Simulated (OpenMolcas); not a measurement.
**BH3 (borane): a chain of runs**

Wanted: a single-point energy (UHF/def2-TZVPPD), then a single-point energy (CASSCF(6,5)/def2-TZVPPD) of BH3 (borane). 

Program for the calculation: OpenMolcas 26.06.

**1. The system as given**

BH3 has 4 atoms, charge 0, and is taken as a singlet. SMILES: `B`. The B1–H3 distance was set to 1.790 Å, away from the relaxed value. At this shape a bond of the SMILES string is far longer than usual.

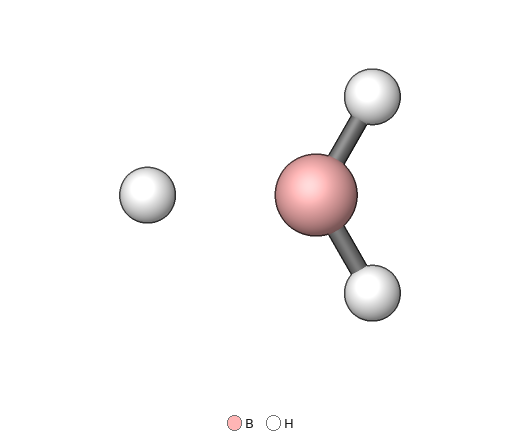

Viewed from a chosen angle; boron pink, hydrogen white.

**2. The energy at UHF/def2-TZVPPD (run 1)**

Contents of step1.input:

```
* BH3 Hartree-Fock

&GATEWAY
 BasLib = $CurrDir
 Coord
 4
 angstrom
 B        0.158940       0.563211      -0.029148
 H        1.127240       0.960011       0.544752
 H       -0.276200      -1.171800       0.043000
 H       -0.519360       1.323211      -0.650948
 Basis = def2-TZVPPD
 Group = NoSym

&SEWARD

&SCF
 UHF
 Scramble = 0.25
 PrOrbitals = 1 2
```

The basis set def2-TZVPPD is read from a file made from the Basis Set Exchange's data (not shown).

Launch:

```sh
$ export MOLCAS_MEM=1860
$ pymolcas step1.input > step1.log
```

Output, shortened:

```text
--- Start Module: gateway ---
[...]
--- Stop Module: gateway /rc=_RC_ALL_IS_WELL_ ---
--- Start Module: seward ---
[...]
      Basis functions           88
--- Stop Module: seward /rc=_RC_ALL_IS_WELL_ ---
[...]
--- Start Module: scf ---
[...]
       Convergence after  16 Iterations
[...]
::    Total SCF energy                                -26.3267259121
[...]
      Total spin, S                                     0.0000000000
[...]
      Total electronic charge=    8.000000
      Total            charge=   -0.000000
[...]
      Dipole Moment (debye):
      Origin of the operator (angstrom)=    0.1485    0.5217   -0.0274
                   X=  2.8898E-01               Y=  1.1521E+00               Z= -4.8025E-02           Total=  1.1888E+00
      Quadrupole Moment (debye*angstrom):
[...]
--- Stop Module: scf /rc=_RC_ALL_IS_WELL_ ---
[...]
```

Run time: 9 s. Hardware: 1 thread of AMD EPYC 7R43 (Zen 3), shared host; peak memory 0.48 GiB.

**3. The energy at CASSCF(6,5)/def2-TZVPPD (run 2)**

Contents of step2.input:

```
* BH3 CASSCF

&GATEWAY
  BasLib = $CurrDir
  Coord
  4
  angstrom
  B        0.158940       0.563211      -0.029148
  H        1.127240       0.960011       0.544752
  H       -0.276200      -1.171800       0.043000
  H       -0.519360       1.323211      -0.650948
  Basis = def2-TZVPPD
  Group = NoSym

&SEWARD

&RASSCF
  FileOrb = $CurrDir/step1.UnaOrb
  Spin = 1
  Nactel = 6 0 0
  Inactive = 1
  Ras2 = 5
  OrbListing = Nothing
```

The basis set def2-TZVPPD is read from a file made from the Basis Set Exchange's data (not shown).

Launch:

```sh
$ export MOLCAS_MEM=1860
$ pymolcas step2.input > step2.log
```

Output:

```text
--- Start Module: gateway ---

                                              &GATEWAY

                       available to each process: 1.9 GB of memory, 1 thread

 Basis Set     1 Label: B.DEF2-TZVPPD
 Basis set is read from library:.
 basistype.tbl is not found

 Basis Set     2 Label: H.DEF2-TZVPPD
 Basis set is read from library:.
 basistype.tbl is not found

++    Symmetry information:
      ---------------------

                    Character Table for C1

                             E
                    a        1  x, y, xy, Rz, z, xz, Ry, yz, Rx, I
--

++    Basis set information:
      ----------------------

      Basis set label: B.DEF2-TZVPPD.........

      Electronic valence basis set:
      ------------------
      Associated Effective Charge   5.000000 au
      Associated Actual Charge      5.000000 au
      Nuclear Model: Point charge

      Shell  nPrim  nBasis  Cartesian Spherical Contaminant
         s      12       6        X
         p       6       3        X
         d       3       3                 X
         f       1       1                 X

      Basis set label: H.DEF2-TZVPPD.........

      Electronic valence basis set:
      ------------------
      Associated Effective Charge   1.000000 au
      Associated Actual Charge      1.000000 au
      Nuclear Model: Point charge

      Shell  nPrim  nBasis  Cartesian Spherical Contaminant
         s       5       3        X
         p       3       3        X
         d       1       1                 X
--

++    Molecular structure info:
      -------------------------

                    ************************************************
                    **** Cartesian Coordinates / bohr, angstrom ****
                    ************************************************

     Center  Label                x              y              z                     x              y              z
        1      B1               0.300353       1.064315      -0.055082              0.158940       0.563211      -0.029148
        2      H2               2.130175       1.814158       1.029432              1.127240       0.960011       0.544752
        3      H3              -0.521942      -2.214381       0.081258             -0.276200      -1.171800       0.043000
        4      H4              -0.981448       2.500506      -1.230113             -0.519360       1.323211      -0.650948

                    ***************************************
                    *    InterNuclear Distances / bohr    *
                    ***************************************

               1 B1            2 H2            3 H3            4 H4
    1 B1       0.000000
    2 H2       2.255368        0.000000
    3 H3       3.382987        4.915474        0.000000
    4 H4       2.255296        3.906254        4.915385        0.000000

                    *******************************************
                    *    InterNuclear Distances / angstrom    *
                    *******************************************

               1 B1            2 H2            3 H3            4 H4
    1 B1       0.000000
    2 H2       1.193489        0.000000
    3 H3       1.790200        2.601157        0.000000
    4 H4       1.193451        2.067100        2.601109        0.000000

                    **************************************
                    *    Valence Bond Angles / degree    *
                    **************************************
                          Atom centers                 Phi
                      2 H2       1 B1       4 H4       120.00
--

            Nuclear Potential Energy              6.57480265 au

--- Stop Module: gateway /rc=_RC_ALL_IS_WELL_ ---

--- Start Module: seward ---

                                              &SEWARD

                       available to each process: 1.9 GB of memory, 1 thread

               SEWARD will generate:
                  Multipole Moment integrals up to order  2
                  Kinetic Energy integrals
                  Nuclear Attraction integrals (point charge)
                  One-Electron Hamiltonian integrals
                  Velocity integrals
                  Orbital angular momentum around (  0.2807   0.9858  -0.0518 )
                  Velocity quadrupole around (  0.2807   0.9858  -0.0518 )
                  Two-Electron Repulsion integrals

                   Integrals are discarded if absolute value <: 1.00E-14
                   Integral cutoff threshold is set to       <: 1.00E-16

            Nuclear Potential Energy              6.57480265 au

      Basis set specifications :
      Symmetry species         a
      Basis functions           88

--- Stop Module: seward /rc=_RC_ALL_IS_WELL_ ---
--- Module seward spent 2 seconds ---

--- Start Module: rasscf ---

                                              &RASSCF

                       available to each process: 1.9 GB of memory, 1 thread

      Header of the ONEINT file:
      --------------------------

      OrdInt status: non-squared

      Cartesian coordinates in angstrom:
      -----------------------------------------------------
      No.  Label        X            Y            Z
      -----------------------------------------------------
       1   B1         0.15894000   0.56321100  -0.02914800
       2   H2         1.12724000   0.96001100   0.54475200
       3   H3        -0.27620000  -1.17180000   0.04300000
       4   H4        -0.51936000   1.32321100  -0.65094800
      -----------------------------------------------------
      Nuclear repulsion energy =    6.57480265

++    Wave function specifications:
      -----------------------------

      Number of closed shell electrons           2
      Number of electrons in active shells       6
      Max number of holes in RAS1 space          0
      Max nr of electrons in RAS3 space          0
      Number of inactive orbitals                1
      Number of active orbitals                  5
      Number of secondary orbitals              82
      Spin quantum number                      0.0
      State symmetry                             1
--

++    Orbital specifications:
      -----------------------

      Symmetry species                           1
                                                 a
      Frozen orbitals                            0
      Inactive orbitals                          1
      Active orbitals                            5
      RAS1 orbitals                              0
      RAS2 orbitals                              5
      RAS3 orbitals                              0
      Secondary orbitals                        82
      Deleted orbitals                           0
      Number of basis functions                 88
--

++    CI expansion specifications:
      ----------------------------

      Number of CSFs                            50
      Number of spin combinations               55
      Number of determinants                   100
      Number of root(s) required                 1
      Root chosen for geometry opt.              1
      CI root used                               1

      highest root included in the CI            1
      max. size of the explicit Hamiltonian     50
--

++    Optimization specifications:
      ----------------------------

      RASSCF algorithm: Conventional
      Maximum number of macro iterations       200
      Maximum number of SX iterations          100
      Threshold for RASSCF energy            1.000E-08
      Threshold for max MO rotation          1.000E-01
      Threshold for max BLB element          1.000E-04
      Level shift parameter                  5.000E-01
      Make Quasi-Newton update
--

      The MO-coefficients are taken from the file:
      step1.UnaOrb
      Title:UHF natural orbitals

      Total molecular charge    0.00

      ************************************************************************************************************************
      *                                            Wave function control section                                             *
      ************************************************************************************************************************

                                         RASSCF iterations: Energy and convergence statistics
                                         ----------------------------------------------------

          iter iter root      energy       change     param      element    value   shift minimum  type update hh:mm:ss
 Nr of preliminary CI iterations:   1
 ###############################################################################
 ###    WARNING: Large orbital rotation.                                     ###
 ###############################################################################
      Molecular orbital   6 of symmetry 1 MO space 2  weight is    0.433396
        1   1   17    1   -26.32837299    0.00E+00  -4.82E-01*   5  15 1  2.67E-03*  0.00   0.00    SX    NO    0:00:00
        2   1   28    1   -26.34044378   -1.21E-02* -2.87E-01*   4  58 1 -7.28E-03*  0.00   0.00    SX    NO    0:00:00
        3   1   14    1   -26.35657359   -1.61E-02* -8.24E-02    4  58 1 -1.51E-02*  0.01   0.00    SX    NO    0:00:00
        4   1   12    1   -26.36008552   -3.51E-03* -4.40E-02    4  61 1  5.28E-03*  0.01   0.00    SX    NO    0:00:00
        5   1   11    1   -26.36117706   -1.09E-03* -4.27E-02    4  61 1  2.62E-03*  0.02   2.21    LS   YES    0:00:00
        6   1   11    1   -26.36166157   -4.85E-04*  1.84E-02    4  58 1  2.97E-03*  0.02   1.28    QN   YES    0:00:00
        7   1   11    1   -26.36177731   -1.16E-04*  9.11E-03    4  58 1  1.57E-03*  0.02   1.52    LS   YES    0:00:00
        8   1   10    1   -26.36179264   -1.53E-05*  4.07E-03    4  58 1  9.04E-04*  0.02   1.06    QN   YES    0:00:00
        9   1    9    1   -26.36180354   -1.09E-05*  6.71E-03    4  30 1  1.56E-04*  0.02   1.39    QN   YES    0:00:00
       10   1    9    1   -26.36180744   -3.89E-06*  1.77E-01*   5  19 1  2.33E-04*  0.02   2.50    QN   YES    0:00:00
       11   1   14    1   -26.36190026   -9.28E-05*  1.03E-02    4  58 1 -4.69E-03*  0.02   0.84    QN   YES    0:00:00
       12   1   14    1   -26.36199444   -9.42E-05*  2.40E-01*   4  58 1 -4.16E-03*  0.02   2.50    QN   YES    0:00:00
       13   1   15    1   -26.36308046   -1.09E-03*  6.96E-02    4  58 1 -5.91E-03*  0.02   1.05    QN   YES    0:00:00
       14   1   16    1   -26.36378831   -7.08E-04* -3.86E-02    4  58 1 -4.00E-03*  0.02   1.61    QN   YES    0:00:00
       15   1   15    1   -26.36425835   -4.70E-04*  8.41E-02    5  19 1  1.40E-03*  0.02   1.18    QN   YES    0:00:00
       16   1   15    1   -26.36445844   -2.00E-04*  2.03E-02    2  32 1  7.86E-04*  0.02   1.09    QN   YES    0:00:00
       17   1   14    1   -26.36451988   -6.14E-05*  6.72E-03    2  18 1  3.91E-04*  0.02   1.31    QN   YES    0:00:00
       18   1    8    1   -26.36452692   -7.04E-06* -7.46E-04    3  30 1  1.24E-04*  0.02   1.10    QN   YES    0:00:00
       19   1    8    1   -26.36452720   -2.82E-07*  3.49E-04    3  11 1  3.44E-05   0.02   1.36    QN   YES    0:00:00
       20   1    7    1   -26.36452728   -7.85E-08* -1.08E-03    2  39 1  1.56E-05   0.02   2.00    QN   YES    0:00:00
       21   1    8    1   -26.36452745   -1.75E-07* -9.18E-02    3  30 1 -6.85E-05   0.02   2.50    QN   YES    0:00:00
       22   1   16    1   -26.36452347    3.98E-06* -3.65E-02    3  30 1 -5.33E-03*  0.02   0.59    QN   YES    0:00:00
       23   1   16    1   -26.36453982   -1.64E-05* -1.36E-02    3  30 1 -3.13E-03*  0.02   1.05    QN   YES    0:00:00
       24   1   16    1   -26.36456396   -2.41E-05*  1.81E-02    3  30 1 -3.67E-03*  0.02   2.50    SX   YES    0:00:00
       25   1   16    1   -26.36487246   -3.08E-04*  2.34E-02    3  18 1  1.63E-03*  0.02   2.50    LS   YES    0:00:00
       26   1   16    1   -26.36507001   -1.98E-04* -8.62E-02    3  41 1  1.17E-03*  0.02   1.36    QN   YES    0:00:00
       27   1   14    1   -26.36451330    5.57E-04* -5.81E-02    3  76 1 -2.15E-03*  0.02  -0.50    LS   YES    0:00:00
[... 160 lines of this table left out ...]
      188   1   17    1   -26.36810893   -1.35E-03*  1.41E-01*   3  30 1  2.77E-03*  0.02   2.50    QN   YES    0:00:00
      189   1   16    1   -26.36541057    2.70E-03*  7.77E-02    3  30 1  2.44E-03*  0.02  -0.50    LS   YES    0:00:00
      190   1   16    1   -26.36675526   -1.34E-03*  6.74E-02    3  30 1  2.61E-03*  0.02   2.50    LS   YES    0:00:00
      191   1   17    1   -26.36810893   -1.35E-03*  1.41E-01*   3  30 1  2.77E-03*  0.02   2.50    QN   YES    0:00:00
      192   1   16    1   -26.36541057    2.70E-03*  7.77E-02    3  30 1  2.44E-03*  0.02  -0.50    LS   YES    0:00:00
      193   1   16    1   -26.36675526   -1.34E-03*  6.74E-02    3  30 1  2.61E-03*  0.02   2.50    LS   YES    0:00:00
      194   1   17    1   -26.36810893   -1.35E-03*  1.41E-01*   3  30 1  2.77E-03*  0.02   2.50    QN   YES    0:00:00
      195   1   16    1   -26.36541057    2.70E-03*  7.77E-02    3  30 1  2.44E-03*  0.02  -0.50    LS   YES    0:00:00
      196   1   16    1   -26.36675526   -1.34E-03*  6.74E-02    3  30 1  2.61E-03*  0.02   2.50    LS   YES    0:00:00
      197   1   17    1   -26.36810893   -1.35E-03*  1.41E-01*   3  30 1  2.77E-03*  0.02   2.50    QN   YES    0:00:00
      198   1   16    1   -26.36541057    2.70E-03*  7.77E-02    3  30 1  2.44E-03*  0.02  -0.50    LS   YES    0:00:00
      199   1   16    1   -26.36675526   -1.34E-03*  6.74E-02    3  30 1  2.61E-03*  0.02   2.50    LS   YES    0:00:00
      200   1   17    1   -26.36810893   -1.35E-03*  1.41E-01*   3  30 1  2.77E-03*  0.02   2.50    QN   YES    0:00:00
      No convergence after200 iterations
      201   1   17    1   -26.36541057    2.70E-03*  1.41E-01*   3  30 1  2.44E-03*  0.02   2.50    QN   YES    0:00:00

      ************************************************************************************************************************
                                                      Wave function printout:
                       occupation of active orbitals, and spin coupling of open shells (u,d: Spin up or down)
      ************************************************************************************************************************

      Note: transformation to natural orbitals
      has been made, which may change the order of the CSFs.

      printout of CI-coefficients larger than  0.05 for root  1
      energy=     -26.365411
      conf/sym  11111     Coeff  Weight
             1  22200  -0.97732 0.95516
             6  22002   0.19535 0.03816
            35  02220   0.07703 0.00593

      Natural orbitals and occupation numbers for root  1
      sym 1:   1.987066   1.999813   1.922947   0.012788   0.077386

      ************************************************************************************************************************
      *                                                    Final results                                                     *
      ************************************************************************************************************************

++    Final optimization conditions:
      ------------------------------

      Average CI energy                             -26.36541057
      RASSCF energy for state  1                    -26.36541057
      Super-CI energy                                -0.00044334
      RASSCF energy change                            0.00269836
      Max change in MO coefficients               2.919E-01
      Max non-diagonal density matrix element     1.414E-01
      Maximum BLB matrix element                  2.437E-03
      (orbital pair   3,  30 in symmetry   1)
      Norm of electronic gradient            1.122E-02
--

      Final state energy(ies):
      ------------------------

::    RASSCF root number  1 Total energy:    -26.36541057
      Von Neumann Entropy (Root   1) =  0.29208

      Mulliken population analysis for root number:  1
      -----------------------------------------------

++    Molecular charges:
      ------------------

      Mulliken charges per centre
      ---------------------------

                B1      H2      H3      H4
      Total    4.8910  1.0247  1.0699  1.0144

      N-E      0.1090 -0.0247 -0.0699 -0.0144

      Total electronic charge=    8.000000

      Total            charge=   -0.000000
--

      Expectation values of various properties for root number:  1
      -----------------------------------------------------------

++    Molecular properties:
      ---------------------

      Charge (e):
                      =   -0.0000
      Dipole Moment (debye):
      Origin of the operator (angstrom)=    0.1485    0.5217   -0.0274
                   X=  2.2833E-01               Y=  8.7207E-01               Z= -5.5213E-02           Total=  9.0315E-01
      Quadrupole Moment (debye*angstrom):
      Origin of the operator (angstrom)=    0.1485    0.5217   -0.0274
                  XX= -9.1436E+00              XY= -4.0086E-01              XZ= -8.5562E-01              YY= -1.0461E+01
                  YZ=  2.9599E-01              ZZ= -8.4303E+00
      In traceless form (debye*angstrom)
                  XX=  3.0196E-01              XY= -6.0129E-01              XZ= -1.2834E+00              YY= -1.6739E+00
                  YZ=  4.4399E-01              ZZ=  1.3719E+00
--

      Average orbitals are written to the RASORB file
      Natural orbitals for root   1 are written to the RASORB.1 file
      Spin density orbitals for root   1 are written to the SPDORB.1 file

--- Stop Module: rasscf /rc=_RC_NOT_CONVERGED_ ---
--- Module rasscf spent 1 minute 16 seconds ---

.#######################.
.# Convergence problem #.
.#######################.

    Timing: Wall=79.28 User=59.89 System=18.95
```

Run time: 80 s. Hardware: 1 thread of AMD EPYC 7R43 (Zen 3), shared host; peak memory 0.48 GiB.

The run stopped without converging.

**4. Outcome**

| quantity | value |
| --- | --- |
| run 1, UHF/def2-TZVPPD: total energy | -26.32673 Eh |
| run 1, UHF/def2-TZVPPD: dipole moment | 1.19 D |
| run 1, UHF/def2-TZVPPD: HOMO energy | -11.08 eV |
| run 1, UHF/def2-TZVPPD: LUMO energy | 1.15 eV |
| run 1, UHF/def2-TZVPPD: HOMO–LUMO gap | 12.23 eV |
| run 2, CASSCF(6,5)/def2-TZVPPD | no result (not converged) |

What this shows: 1 of the 2 runs did not end normally.
